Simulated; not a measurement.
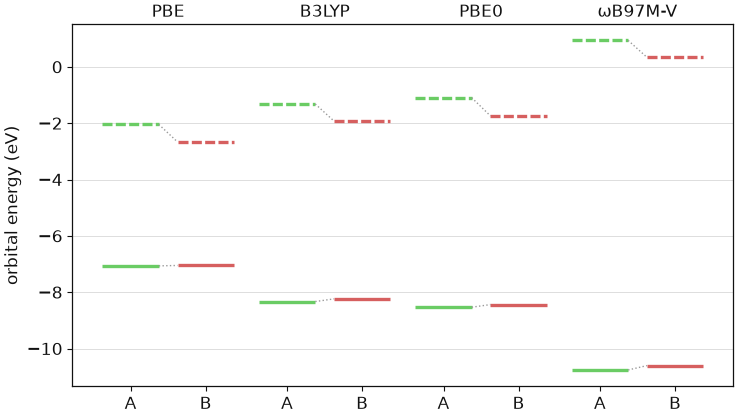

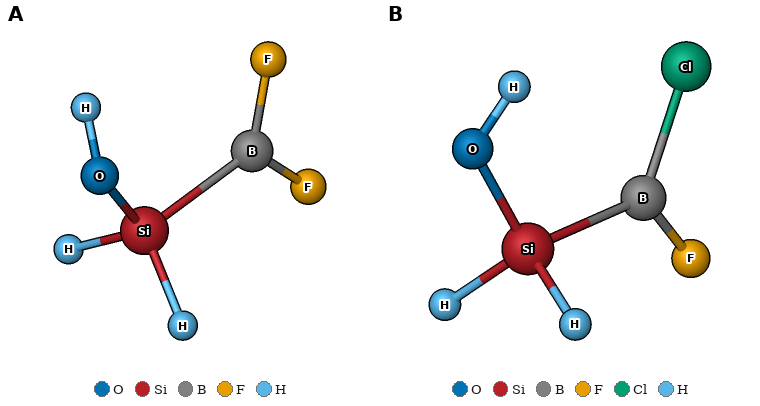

One change: A, BSiH₃OF₂ (SMILES O[SiH2]B(F)F), becomes B, BSiH₃OClF (SMILES O[SiH2]B(F)Cl). F on B is replaced by Cl. HOMO (solid) and LUMO (dashed) computed in def2-TZVPP at PBE0-D4/def2-TZVP geometries, both minima by their frequencies, gas phase. Empty levels above zero depend strongly on the basis.

What does the change do to HOMO and LUMO?

PBE: the HOMO hardly moves, the LUMO falls by 0.62 eV, and the separation goes from 5.02 to 4.38 eV. B3LYP: the HOMO rises by 0.10 eV, the LUMO falls by 0.61 eV, and the separation goes from 7.01 to 6.31 eV. PBE0: the HOMO rises by 0.09 eV, the LUMO falls by 0.65 eV, and the separation goes from 7.44 to 6.70 eV. ωB97M-V: the HOMO rises by 0.16 eV, the LUMO falls by 0.60 eV, and the separation goes from 11.70 to 10.94 eV.

Do the functionals agree on the effect?

They agree on the direction for both levels; the HOMO shift lies between 0.01 and 0.16 eV and the LUMO shift between −0.65 and −0.60 eV, while the separations themselves differ by up to 6.7 eV between functionals.

Known limits of this run: one conformer of each flexible molecule.
